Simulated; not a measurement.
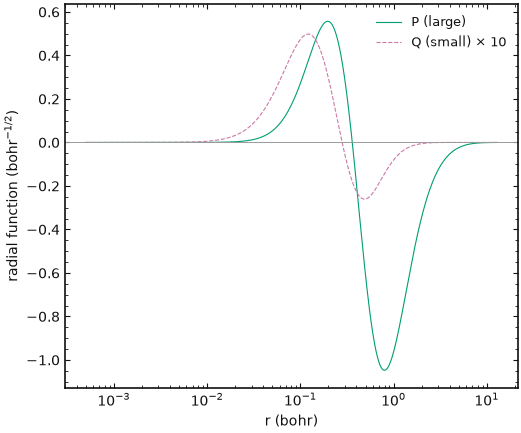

System: a free Md atom, configuration [Rn] 5f13 7s2 (5f5/2: 6, 5f7/2: 7). All numbers are computed, not measured: Dirac Kohn-Sham, Slater X-alpha with alpha = 0.667, spin-unpolarised, spherical densities, point nucleus (the in-house radial solver).

The plot shows the large and small radial components of one occupied spinor.

Which spinor (n, l, j) is it?

Answer. It is 5f5/2. The spinor has κ = 3: the large component has l = 3 and 1 radial node (r = 0.360 bohr), the small one has l = 2. The small component carries 0.055 % of the norm; ⟨r⟩ = 1.08 bohr and the eigenvalue is −5.23 eV. The nodes of P give n − l − 1 and its extent picks the shell; Q has as many nodes as P for κ < 0 and one more for κ > 0.

Cost: the run behind this took 0.25 s of wall time on one thread (processor not recorded).
